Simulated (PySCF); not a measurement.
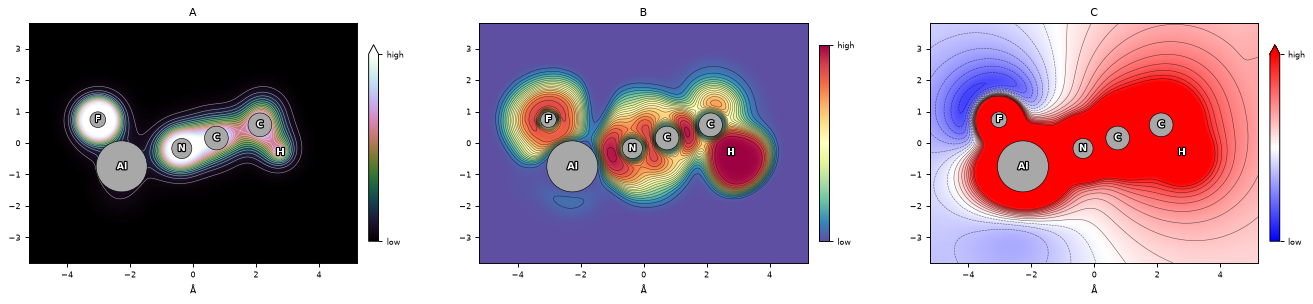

C₂H₃AlF₃N: 3 fields on the plane of atoms N2, Al1 and F9, with unlabelled colour scales. Grey discs cover the atomic cores.

Geometry: PBE0-D3(BJ)/def2-SVP.

Theory: PBE0/pcSseg-1 Al:pcSseg-2, SCF density, gas phase, non-relativistic (PySCF).

The panels show electron density, electron localisation function and electrostatic potential in some order. Assign them.

Answer. Panel A: electron density. Panel B: electron localisation function. Panel C: electrostatic potential (strongly positive close to the atoms, with negative regions outside electron-rich atoms). From the grid: C–N (1.15 Å): ρ is about 3.5 e/Å³ halfway; the ELF peaks at about 0.85 between the atoms (a short, multiple covalent bond). C–C (1.44 Å): ρ is about 1.8 e/Å³ halfway; the ELF peaks at about 0.95 between the atoms; a covalent bond.

Cost: the PBE0/pcSseg-1 Al:pcSseg-2 NMR shielding run behind this (10 atoms in its input) took 37 s (wall time) on one thread of Intel Xeon at 2.7 GHz, with a peak memory of 0.9 GiB. The host was shared with other jobs, which can slow a run.
